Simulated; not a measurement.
# ZrCoGe: one candidate of a structure search

Aim: relax a trial structure of ZrCoGe and see where it ends.

Program: an electronic-structure code. Level of theory: DFT PBE, scalar-relativistic, plane waves, PAW. These are calculated values, not measurements.

### Step 1. The starting structure

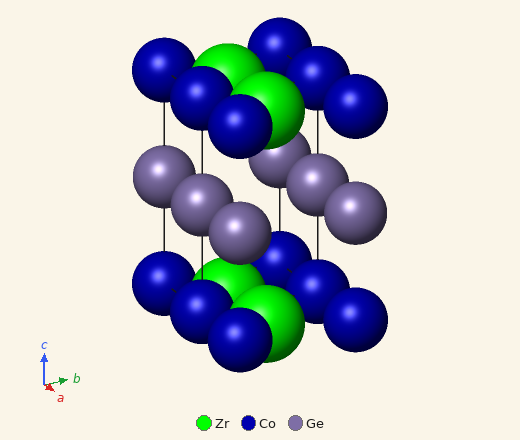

Start, viewed slightly off an axis; zirconium green, cobalt blue, germanium purple. 2×1×1 cells are drawn. Atoms on the faces are drawn again on the opposite ones.

Coordinates:

```
CELL_PARAMETERS angstrom
3.58772 0.00000 0.00000
-1.79386 3.10706 0.00000
0.00000 0.00000 4.87318
ATOMIC_POSITIONS crystal
Zr 0.66667 0.33333 0.00000
Co 0.00000 0.00000 0.00000
Ge 0.00000 0.00000 0.50000
```

The cell is invented: random cell by space group and Wyckoff sites (P-6m2, No. 187). Lengths come from tabulated atomic sizes and are only a guess.

### Step 2. Probe: one point on a coarse mesh

input.yaml reads:

```yaml
crystal:
  lattice:
    - [3.58772065, 0.0, 0.0]
    - [-1.79386033, 3.10705723, 0.0]
    - [0.0, 0.0, 4.8731794]
  atoms:
    - { symbol: Zr, position: [0.66666667, 0.33333333, 0.0] }
    - { symbol: Co, position: [0.0, 0.0, 0.0], spin: 3.0 }
    - { symbol: Ge, position: [0.0, 0.0, 0.5] }
basis:
  ecutwfc: 420
kpoints:
  mp_grid: { grid: [6, 6, 4] }
hamiltonian:
  xc: pbe
scf:
  occupations: { method: gaussian, width: 0.1 }
  lower_state_search: "off"
output:
  forces: true
  stress: true
  eigenvalues: true
  populations: true
magnetization:
  spin_polarized: true
```

Run with:

```sh
$ dft run input.yaml --threads 1 --pin off --max-ram 2560MiB --backend cpu --events-out ev --progress --plain --runs-dir out
```

The log of the run (excerpt; [...] marks lines left out):

```text
Warning: RAYON_NUM_THREADS=1 ignored (pool sized by the plan → 1); use --threads N
[...]
Pseudopotentials: kind: paw
Pseudopotential: Zr, paw, valence charge 12, recommended cutoff 420 eV (normal), Zr.paw
Pseudopotential: Co, paw, valence charge 17, recommended cutoff 420 eV (normal), Co.paw
Pseudopotential: Ge, paw, valence charge 14, recommended cutoff 420 eV (normal), Ge.paw
Functional definition: PBE
[...]
Crystal: 3 atoms, lattice volume = 54.323 Å³
Basis set: ecut = 420 eV, 1043 PW (Γ), exchange–correlation on 48×48×72 points (8 copies of the dense FFT grid, shifted against one another)
Bands: 28, of which v1, the nominal top of the filled ones, is band 22 counted from 1 (21 counted from 0)
Symmetry: 12 space group operations
Space group: P-6m2 (ITA 187), of the structure as read, at distance tolerance 3.8e-5 Å
[...]
WARN: the starting moments were not kept: the SCF closed with an absolute magnetisation of 1.6e-5 μB, where they sum to 3 μB in size (1 site). That is at most 0.1 of that sum. Measured as dr2_m measures the in/out step, that magnetisation stands 1.0e-10 eV from none, at or under the [...]
Per-site moments (μB) at R_I (Å): [(2.387861171657295e-6, 0.8544407375050275), (5.6754437597733825e-6, 0.8544407375050275), (-1.397167847380369e-7, 1.00509325125)]
Free energy (F): -13602.200203 eV
[...]
E sigma→0 (E₀):  -13602.192660 eV
Entropy (-TS):   -0.015086 eV (-5.029 meV/atom)
Fermi energy:    13.592123 eV
[...]
--- Forces (eV/Å), atoms counted from 1 ---
  atom   1  Zr    -0.00000000    -0.00000000     0.00000000
  atom   2  Co    -0.00000000     0.00000000     0.00000000
  atom   3  Ge     0.00000000     0.00000000     0.00000000
[...]
--- Stress (GPa, compression-positive) ---
       43.323362      -0.000000       0.000000
       -0.000000      43.323362       0.000000
        0.000000       0.000000     -14.414491
  P = ⅓ Tr σ = 24.0774 GPa (240.774 kbar)
--- Band table (eV; the first three rows and the last of 42) ---
[...]
--- Löwdin populations: 3 sites ---
  site symbol       q [e]    m [muB]
     0     Zr     11.7574     0.0000
     1     Co     16.7025     0.0000
     2     Ge     14.3695    -0.0000
  spilling = 0.003968 (of n_electrons = 43.000000)
```

Wall time 8.2 s (1 thread of Intel Xeon 6975P-C (Granite Rapids), shared host); peak memory 0.4 GiB.

By site:

| atom | Löwdin electrons |
| --- | --- |
| Zr1 | 11.76 |
| Co2 | 16.70 |
| Ge3 | 14.37 |

The Löwdin counts miss 0.17 of the 43 electrons, which the atomic orbitals do not span, so they are no charges.

The probe gives pressure 24.1 GPa, largest force 0.00 eV/Å, gap on this mesh none (metal). A cheap, loose relaxation comes first.

### Step 3. Rough relaxation on the coarse mesh

input.yaml: that of step 2 with these lines changed.

```diff
@@ -25 +25,6 @@
   spin_polarized: true
+relax:
+  adjacent_minimum: "off"
+  f_tol: 0.04
+  max_steps: 70
+  cell: { stress_tol: 0.4 }
```

Run with:

```sh
$ dft run input.yaml --threads 1 --pin off --max-ram 2560MiB --backend cpu --events-out ev --progress --plain --runs-dir out
```

The log of the run:

```text
Warning: RAYON_NUM_THREADS=1 ignored (pool sized by the plan → 1); use --threads N
Engine: dft, x86_64-unknown-linux-gnu
[... 5 set-up lines as earlier in the session ...]
  parameter kappa = 0.804
  parameter beta = 0.06672455060314922
  exchange = pbe_x(kappa = kappa, mu = beta*pi^2/3)
  correlation = pbe_c(beta = beta)
Crystal: 3 atoms, lattice volume = 54.323 Å³
Basis set: ecut = 420 eV, 1043 PW (Γ), exchange–correlation on 48×48×72 points (8 copies of the dense FFT grid, shifted against one another)
Bands: 28, of which v1, the nominal top of the filled ones, is band 22 counted from 1 (21 counted from 0)
[... 2 set-up lines as earlier in the session ...]
Magnetic group: BNS 187.209 (UNI 1439), of the structure as read, at distance tolerance 3.8e-5 Å
k-points: 21 of 144 (time reversal used)
Non-local potential: Zr, projectors of the file, l = 0: 3, l = 1: 2, l = 2: 2, l = 3: 2
Non-local potential: Co, projectors of the file, l = 0: 3, l = 1: 2, l = 2: 3, l = 3: 1
Non-local potential: Ge, projectors of the file, l = 0: 2, l = 1: 2, l = 2: 3, l = 3: 1
PAW form: soft (Blöchl's): semilocal exchange-correlation on the pseudo side does not see the compensation charge
PAW one-centre angular grid: Zr, 590 points (default); XC on 64 Gauss nodes
PAW one-centre angular grid: Co, 590 points (default); XC on 64 Gauss nodes
PAW one-centre angular grid: Ge, 590 points (default); XC on 64 Gauss nodes
Initial density: superposition of atomic densities (chi_scale 0.1, normalization cell, long waves kept (reshape's long-wave potential 0.00 eV rms))
Starting moments: Σ|m| = 3 μB on 1 of 3 sites
Initial wavefunctions: pseudopotential atomic-orbital guess
Functional: x = pbe(κ = 0.804, μ = 0.2195149727645171), c = pbe(β = 0.06672455060314922)
SCF iter   1: F=—  HF=-13604.274926 eV  |F-HF|=—  |Δ(HF+E_count)|=         —  Δρ=2.01e-1 (↑8.11e-2 ↓2.01e-1)  dr2=2.08e1  dr2_m=9.23e0  M=0.858 μB ∫|m|=0.944 μB  β_m=0.30  ethr=3.10e-3  ⟨swp⟩=5.5  Hψ=4586  notcnv=0
preconditioner: auto → Kerker (q_TF=auto, 2.624 Å⁻¹)  [metal: Δε(μ)=0.093 eV  Ē_g=16.622 eV  σ=0.100 eV  W_gap=0.49  n_scr=22 (ndim 8)  ℏωp=28.9 eV  f_vac=0.000  D(μ)=1.37/eV (n_scr^D=8)]
spin=Collinear: Kerker preconditioning applied to the charge; magnetization (m = ρ↑ − ρ↓) channel mixes plain (no charge-response kernel on spin).
SCF iter   2: F=—  HF=-13602.603403 eV  |F-HF|=—  |Δ(HF+E_count)|=    1.67e0  Δρ=1.41e-1 (↑1.41e-1 ↓9.53e-2)  dr2=6.46e0  dr2_m=6.37e0  M=1.076 μB ∫|m|=1.313 μB  β_m=0.30  ethr=3.10e-3  ⟨swp⟩=2.9  Hψ=2730  notcnv=0  defer=58
SCF iter   3: F=—  HF=-13601.867722 eV  |F-HF|=—  |Δ(HF+E_count)|=   7.36e-1  Δρ=1.49e-1 (↑1.04e-1 ↓1.49e-1)  dr2=5.02e0  dr2_m=7.78e0  M=0.935 μB ∫|m|=1.109 μB  β_m=0.30  ethr=3.10e-3  ⟨swp⟩=2.0  Hψ=2014  notcnv=0  defer=57
SCF iter   4: F=—  HF=-13601.009833 eV  |F-HF|=—  |Δ(HF+E_count)|=   8.58e-1  Δρ=1.23e-1 (↑1.23e-1 ↓1.09e-1)  dr2=1.27e-1  dr2_m=6.68e0  M=0.927 μB ∫|m|=1.258 μB  β_m=0.30  ethr=3.10e-3  ⟨swp⟩=3.0  Hψ=1905  notcnv=0  defer=56
SCF iter   5: F=—  HF=-13601.430719 eV  |F-HF|=—  |Δ(HF+E_count)|=   4.21e-1  Δρ=9.80e-2 (↑9.05e-2 ↓9.80e-2)  dr2=9.14e-2  dr2_m=4.41e0  M=0.761 μB ∫|m|=1.040 μB  β_m=0.30  ethr=2.96e-4  ⟨swp⟩=2.0  Hψ=2624  notcnv=0  defer=57
Mixer restart at iter 5: flushing history
spin-set hold released at iteration 5 (the charge has settled, or the pull on large starting moments outlasts its swing): the magnetisation degrees of freedom join the quasi-Newton model from the next iteration; the mixer history was flushed
SCF iter   6: F=—  HF=-13601.692490 eV  |F-HF|=—  |Δ(HF+E_count)|=   2.62e-1  Δρ=7.76e-2 (↑7.76e-2 ↓7.11e-2)  dr2=3.06e-2  dr2_m=2.75e0  M=0.659 μB ∫|m|=0.904 μB  β_m=0.62  ethr=2.13e-4  ⟨swp⟩=1.8  Hψ=1408  notcnv=0  defer=57
SCF iter   7: F=—  HF=-13602.688999 eV  |F-HF|=—  |Δ(HF+E_count)|=   9.97e-1  Δρ=7.92e-2 (↑3.77e-2 ↓7.92e-2)  dr2=4.94e0  dr2_m=2.19e-1  M=0.217 μB ∫|m|=0.251 μB  β_m=0.44  ethr=7.11e-5  ⟨swp⟩=2.5  Hψ=2667  notcnv=0  defer=57
SCF iter   8: F=—  HF=-13602.191225 eV  |F-HF|=—  |Δ(HF+E_count)|=   4.98e-1  Δρ=1.07e-2 (↑1.07e-2 ↓4.89e-3)  dr2=2.09e-2  dr2_m=2.94e-2  M=0.115 μB ∫|m|=0.168 μB  β_m=0.58  ethr=7.11e-5  ⟨swp⟩=3.1  Hψ=2857  notcnv=0  defer=56
SCF iter   9: F=—  HF=-13602.197735 eV  |F-HF|=—  |Δ(HF+E_count)|=   6.51e-3  Δρ=2.07e-3 (↑2.04e-3 ↓2.07e-3)  dr2=1.61e-3  dr2_m=1.96e-3  M=0.043 μB ∫|m|=0.062 μB  β_m=0.79  ethr=4.85e-5  ⟨swp⟩=1.5  Hψ=1565  notcnv=0  defer=56
SCF iter  10: F=—  HF=-13602.200013 eV  |F-HF|=—  |Δ(HF+E_count)|=   2.28e-3  Δρ=8.99e-4 (↑8.99e-4 ↓7.79e-4)  dr2=1.05e-3  dr2_m=2.63e-5  M=0.013 μB ∫|m|=0.014 μB  β_m=0.77  ethr=3.75e-6  ⟨swp⟩=2.0  Hψ=1952  notcnv=0  defer=56
SCF iter  11: F=—  HF=-13602.199955 eV  |F-HF|=—  |Δ(HF+E_count)|=   5.73e-5  Δρ=3.69e-4 (↑3.69e-4 ↓2.38e-4)  dr2=1.53e-4  dr2_m=4.35e-6  M=0.008 μB ∫|m|=0.008 μB  β_m=0.76  ethr=2.45e-6  ⟨swp⟩=2.0  Hψ=1578  notcnv=0  defer=56
SCF iter  12: F=—  HF=-13602.199947 eV  |F-HF|=—  |Δ(HF+E_count)|=   8.16e-6  Δρ=1.75e-4 (↑1.75e-4 ↓9.04e-5)  dr2=2.62e-5  dr2_m=2.26e-6  M=0.005 μB ∫|m|=0.006 μB  β_m=0.88  ethr=3.56e-7  ⟨swp⟩=2.0  Hψ=1663  notcnv=0  defer=56
SCF iter  13: F=—  HF=-13602.200206 eV  |F-HF|=—  |Δ(HF+E_count)|=   2.59e-4  Δρ=1.79e-4 (↑1.79e-4 ↓1.68e-4)  dr2=4.48e-5  dr2_m=3.27e-7  M=0.003 μB ∫|m|=0.003 μB  β_m=0.88  ethr=6.09e-8  ⟨swp⟩=2.0  Hψ=1447  notcnv=0  defer=56
SCF iter  14: F=—  HF=-13602.200203 eV  |F-HF|=—  |Δ(HF+E_count)|=   3.16e-6  Δρ=3.23e-5 (↑3.23e-5 ↓1.59e-5)  dr2=8.96e-7  dr2_m=1.10e-7  M=0.001 μB ∫|m|=0.001 μB  β_m=0.94  ethr=6.09e-8  ⟨swp⟩=2.0  Hψ=1424  notcnv=0  defer=56
iter 15 did not close the SCF: its close was put off for a magnetic moment that had not settled (scf_convergence_deferred on its scf_iter line)
SCF iter  15: F=-13602.200203 eV  HF=-13602.200203 eV  |F-HF|=1.56e-8  |Δ(HF+E_count)|=   1.40e-7  Δρ=7.15e-6 (↑6.26e-6 ↓7.15e-6)  dr2=1.92e-8  dr2_m=1.69e-8  M=0.001 μB ∫|m|=0.001 μB  β_m=0.97  ethr=2.33e-10  ⟨swp⟩=9.0  Hψ=5457  notcnv=0
iter 16 did not close the SCF: its close was put off for a magnetic moment that had not settled (scf_convergence_deferred on its scf_iter line)
SCF iter  16: F=-13602.200203 eV  HF=-13602.200203 eV  |F-HF|=3.07e-9  |Δ(HF+E_count)|=   5.08e-8  Δρ=2.63e-6 (↑2.61e-6 ↓2.63e-6)  dr2=1.06e-9  dr2_m=3.21e-9  M=0.000 μB ∫|m|=0.000 μB  β_m=0.99  ethr=4.47e-11  ⟨swp⟩=2.0  Hψ=3880  notcnv=0
iter 17 did not close the SCF: its close was put off for a magnetic moment that had not settled (scf_convergence_deferred on its scf_iter line)
SCF iter  17: F=-13602.200203 eV  HF=-13602.200203 eV  |F-HF|=2.02e-10  |Δ(HF+E_count)|=   8.65e-9  Δρ=1.03e-6 (↑1.03e-6 ↓7.73e-7)  dr2=1.97e-10  dr2_m=3.55e-10  M=0.000 μB ∫|m|=0.000 μB  β_m=0.99  ethr=2.45e-12  ⟨swp⟩=1.1  Hψ=3333  notcnv=0
SCF iter  18: F=-13602.200203 eV  HF=-13602.200203 eV  |F-HF|=3.64e-11  |Δ(HF+E_count)|=  8.11e-10  Δρ=3.90e-7 (↑1.54e-7 ↓3.90e-7)  dr2=7.34e-11  dr2_m=1.86e-11  M=0.000 μB ∫|m|=0.000 μB  ethr=1.00e-12  ⟨swp⟩=1.0  Hψ=3149  notcnv=0
WARN: the starting moments were not kept: the SCF closed with an absolute magnetisation of 1.7e-5 μB, where they sum to 3 μB in size (1 site). That is at most 0.1 of that sum. Measured as dr2_m measures the in/out step, that magnetisation stands 1.0e-10 eV from none, at or under the dr2_threshold of 1.0e-7 eV: it is no larger than a step whose dr2_m would equal this threshold. The system may hold no moment; this SCF shows only that its start led to no more than that. To try another start: raise the starting moments (crystal.atoms[].spin, magnetization.per_species, magnetization.initial_magnetization, or on a non-collinear deck that types none of these the spinor_matrix: blocks that start its atoms; where the total moment is fixed, keep their sum and leave initial_magnetization as it is; typed ones take the place of any that the run laid by itself, positive ones on a crystal's lanthanoids without a Hubbard term where scf.initial_density.shell_occupations: [] is typed) or, if the notice of its spin-set hold's release reads "site moments contracting" or "site moments show no strong build", lengthen the hold (scf.mixing.spin_hold: { on: { confirm: 4 } }). Each may lead to a state that holds a moment. A second SCF, from the converged charge density, with the starting moments and any scf.initial_density.shell_occupations laid on it anew, would have followed, and was not run: the deck does not ask for one (magnetization.retry_lost_moments is false, the default). To let it run, set magnetization.retry_lost_moments: true and run the deck again, where that key's refused combinations let it; where memory then withholds it, that run's warning says so.
SCF 1 converged in 18 iterations: F = -13602.200203 eV  dr2 = 7.34e-11
relax step   1: F+E_penalty+E_count = -13602.20020328 eV  Δ(F+E_penalty+E_count) = +0.000e0 eV  max|allowed force component| = 3.947e-16 eV/Å  Δτ_max = 0.0000 Å  P = +24.077 GPa  Ω = 54.323 Å³  (18 SCF iters, dr2 threshold 1.00e-7 eV, accepted)
[... from here on, the SCF cycles and remarks between the steps are left out ...]
relax step   2: F+E_penalty+E_count = -13603.37919345 eV  Δ(F+E_penalty+E_count) = -1.179e0 eV  max|allowed force component| = 2.259e-16 eV/Å  Δτ_max = 0.0000 Å  P = +10.507 GPa  Ω = 58.663 Å³  energy of the carried Pulay correction = -2.924e-3 eV  (13 SCF iters, dr2 threshold 3.00e-7 eV, accepted)
relax step   3: F+E_penalty+E_count = -13604.04650975 eV  Δ(F+E_penalty+E_count) = -6.673e-1 eV  max|allowed force component| = 1.172e-16 eV/Å  Δτ_max = 0.0000 Å  P = +7.416 GPa  Ω = 59.930 Å³  energy of the carried Pulay correction = -4.219e-3 eV  (12 SCF iters, dr2 threshold 3.00e-7 eV, accepted)
relax step   4: F+E_penalty+E_count = -13604.32364759 eV  Δ(F+E_penalty+E_count) = -2.771e-1 eV  max|allowed force component| = 5.089e-16 eV/Å  Δτ_max = 0.0000 Å  P = +2.246 GPa  Ω = 63.214 Å³  energy of the carried Pulay correction = -6.509e-3 eV  (15 SCF iters, dr2 threshold 3.00e-7 eV, accepted)
relax step   5: F+E_penalty+E_count = -13604.32935246 eV  Δ(F+E_penalty+E_count) = -5.705e-3 eV  max|allowed force component| = 9.792e-17 eV/Å  Δτ_max = 0.0000 Å  P = -0.932 GPa  Ω = 64.874 Å³  energy of the carried Pulay correction = -7.357e-3 eV  (13 SCF iters, dr2 threshold 3.00e-7 eV, accepted)
relax step   6: F+E_penalty+E_count = -13604.33153718 eV  Δ(F+E_penalty+E_count) = -2.185e-3 eV  max|allowed force component| = 1.041e-16 eV/Å  Δτ_max = 0.0000 Å  P = +0.009 GPa  Ω = 64.408 Å³  energy of the carried Pulay correction = -7.151e-3 eV  (12 SCF iters, dr2 threshold 3.00e-7 eV, accepted)
relax step   7: F+E_penalty+E_count = -13604.42674870 eV  Δ(F+E_penalty+E_count) = -9.521e-2 eV  max|allowed force component| = 1.041e-16 eV/Å  Δτ_max = 0.0000 Å  P = +2.444 GPa  Ω = 64.408 Å³  stress off target by 3.48e0 GPa  SCF on the basis re-selected at this cell (its energy is not comparable with the rows above)  (10 SCF iters)
relax step   8: F+E_penalty+E_count = -13604.45006101 eV  Δ(F+E_penalty+E_count) = -2.331e-2 eV  max|allowed force component| = 1.550e-16 eV/Å  Δτ_max = 0.0000 Å  P = +0.641 GPa  Ω = 66.080 Å³  energy of the carried Pulay correction = -6.277e-4 eV  (13 SCF iters, dr2 threshold 3.00e-7 eV, accepted)
relax step   9: F+E_penalty+E_count = -13604.45085859 eV  Δ(F+E_penalty+E_count) = -7.976e-4 eV  max|allowed force component| = 1.515e-16 eV/Å  Δτ_max = 0.0000 Å  P = -0.017 GPa  Ω = 66.612 Å³  energy of the carried Pulay correction = -8.725e-4 eV  (12 SCF iters, dr2 threshold 3.00e-7 eV, accepted)
relax step  10: F+E_penalty+E_count = -13604.45169077 eV  Δ(F+E_penalty+E_count) = -8.322e-4 eV  max|allowed force component| = 1.025e-16 eV/Å  Δτ_max = 0.0000 Å  P = -0.027 GPa  Ω = 66.612 Å³  stress off target by 2.71e-2 GPa  SCF on the basis re-selected at this cell (its energy is not comparable with the rows above)  (9 SCF iters)
basis re-selected at this cell: Δ(F+E_penalty+E_count) = -8.322e-4 eV, ΔP = -0.009 GPa vs the last step (what re-selecting the basis moved, of the pressure what is left beyond the Pulay correction that the steps carried, after the strain that the cell walked since its last selection, with what the two solves' SCF thresholds leave and, on support functions, any second-order correction that the steps lacked; it is no measure of the basis error at this ecutwfc). This SCF's stress stands 2.71e-2 GPa from its target on what of the cell is left free (relax.cell.stress_tol is 4.00e-1 GPa) and its largest allowed force component is 1.03e-16 eV/Å (relax.f_tol is 4.00e-2 eV/Å): within both
SCF converged after 9 iterations
Magnetization: -0.0000 μB (21.5000 up, 21.5000 down)
Absolute magnetization: 0.0000 μB (∫|ρ↑−ρ↓|, with the PAW one-centre terms)
Spin contamination: 0.0000 ħ² per cell (⟨S²⟩ above its minimum at these occupations)
Per-site moments (μB) at R_I (Å): [(-3.4677114039945673e-6, 0.996265692204257), (-1.2328068572499982e-6, 0.9065474455601001), (-8.814062691159282e-8, 0.9065474455601001)]
Free energy (F): -13604.451691 eV
Harris-Foulkes:  -13604.451691 eV  (|F-HF|=8.35e-10)
Internal energy: -13604.429103 eV  (E = F + TS)
E sigma→0 (E₀):  -13604.440397 eV
Entropy (-TS):   -0.022588 eV (-7.529 meV/atom)
Fermi energy:    10.181693 eV
--- Per-component energies (eV) ---
  E_band       = -657.012092
  E_kinetic    = 903.621177
  E_local      = -7773.581589  (includes V_loc(G=0)·N_el)
  E_nonlocal   = 954.443695
  E_hartree    = 3304.416121
  E_xc         = -395.879105
  E_vxc        = -460.235958  (∫ρ·V_xc dr)
  E_paw        = -6492.958764  (= ΣΔE_a)
  E_vpaw       = -890.092827  (= ΣTr[D̂ρ^β])
  E_aug_tail   = 0.000448  (compensation charges beyond the density's cutoff)
  E_ewald      = -4104.491085
  E_smearing   = -0.022588  (= −TS)
  E_closure    = -0.000000  (closes the sum)
  Σ components = -13604.451691   (vs F -13604.451691, Δ=0.00e0)
--- Forces (eV/Å), atoms counted from 1 ---
  atom   1  Zr     0.00000000    -0.00000000     0.00000000
  atom   2  Co    -0.00000000     0.00000000     0.00000000
  atom   3  Ge    -0.00000000     0.00000000     0.00000000
  max |Σ_I F_I| component: 1.36e-16 eV/Å
--- Stress (GPa, compression-positive) ---
       -0.027105      -0.000000       0.000000
       -0.000000      -0.027105       0.000000
        0.000000       0.000000      -0.025435
  P = ⅓ Tr σ = -0.0265 GPa (-0.265 kbar)
--- Band table (eV; the first three rows and the last of 42) ---
  k-point 0 ↑: bands = ["-84.7321", "-48.2578", "-47.9711", "-47.9711", "-39.1019", "-17.2515", "-17.0859", "-17.0859", "-14.0786", "-14.0786", "-14.0341", "-13.9935", "-13.9935", "0.6272", "6.9137", "8.0977", "8.0977", "8.7347", "8.7347", "8.9107", "9.2354", "9.2354", "10.0492", "12.1957", "12.1957", "13.1076", "13.3159", "13.3159"]
[... 3 lines left out ...]
--- Relaxed structure (8 steps of the walk, 8 accepted, 2 SCFs on fresh bases) ---
  F+E_penalty+E_count = -13604.45169077 eV   max|allowed force component| = 1.025e-16 eV/Å   (the final SCF, on the basis selected at the relaxed cell)
  cell:  # Å, volume = 66.6118 Å³
    - [4.183231022389212, 3.3659106369730533e-9, 0.0]
    - [-2.0916155141095705, 3.622784333605252, 0.0]
    - [0.0, 0.0, 4.395381554230788]
  atoms:
    - { symbol: Zr, position: [0.6666666666666669, 0.33333333333333326, 0.0] }
    - { symbol: Co, position: [2.055968558759305e-17, -6.16790569695743e-17, 0.0] }
    - { symbol: Ge, position: [2.055968558759305e-17, -6.16790569695743e-17, 0.5] }
--- Löwdin populations: 3 sites ---
  site symbol       q [e]    m [muB]
     0     Zr     11.5094    -0.0000
     1     Co     16.7471    -0.0000
     2     Ge     14.5226    -0.0000
  spilling = 0.005135 (of n_electrons = 43.000000)
```

Run time: 53 s. Hardware: 1 thread of Intel Xeon 6975P-C (Granite Rapids), shared host; peak memory 0.48 GiB.

Step by step:

| step | E - E(step 1) (eV/cell) | largest force component (eV/Å) | pressure (GPa) | volume (Å³) |
| --- | --- | --- | --- | --- |
| 1 | 0.0000 | 0.0000 | 24.08 | 54.32 |
| 2 | -1.1790 | 0.0000 | 10.51 | 58.66 |
| 3 | -1.8463 | 0.0000 | 7.42 | 59.93 |
| 4 | -2.1234 | 0.0000 | 2.25 | 63.21 |
| 5 | -2.1291 | 0.0000 | -0.93 | 64.87 |
| 6 | -2.1313 | 0.0000 | 0.01 | 64.41 |
| 7 | -2.2265 | 0.0000 | 2.44 | 64.41 |
| 8 | -2.2499 | 0.0000 | 0.64 | 66.08 |
| 9 | -2.2507 | 0.0000 | -0.02 | 66.61 |
| 10 | -2.2515 | 0.0000 | -0.03 | 66.61 |

Step 1 is the start. Steps 7, 10 each repeat the geometry before them on a plane-wave basis chosen anew, so the energy can jump there without any move.

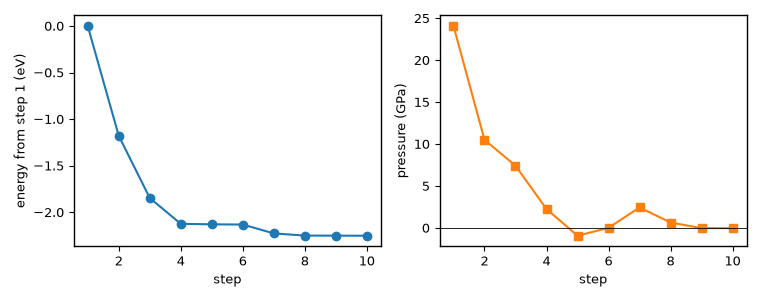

Energy and pressure along the relaxation.

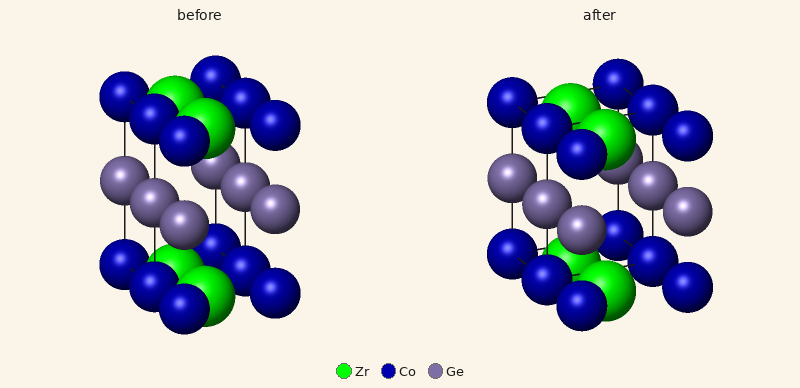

Before and after, at one scale.

|  | before | after | change |
| --- | --- | --- | --- |
| a (Å) | 3.588 | 4.183 | +16.6 % |
| b (Å) | 3.588 | 4.183 | +16.6 % |
| c (Å) | 4.873 | 4.395 | -9.8 % |
| volume (Å³/atom) | 18.11 | 22.20 | +22.6 % |
| shortest distance (Å) | 2.071 | 2.198 | +6.1 % |
| space group (0.01 Å) | P-6m2 | P-6m2 | same |

The run keeps the 12 symmetry operations of the start, so it could not have lowered the symmetry.

Site by site:

| atom | Löwdin electrons |
| --- | --- |
| Zr1 | 11.51 |
| Co2 | 16.75 |
| Ge3 | 14.52 |

The Löwdin counts miss 0.22 of the 43 electrons, which the atomic orbitals do not span, so they are no charges.

[end of part 1 of 2]
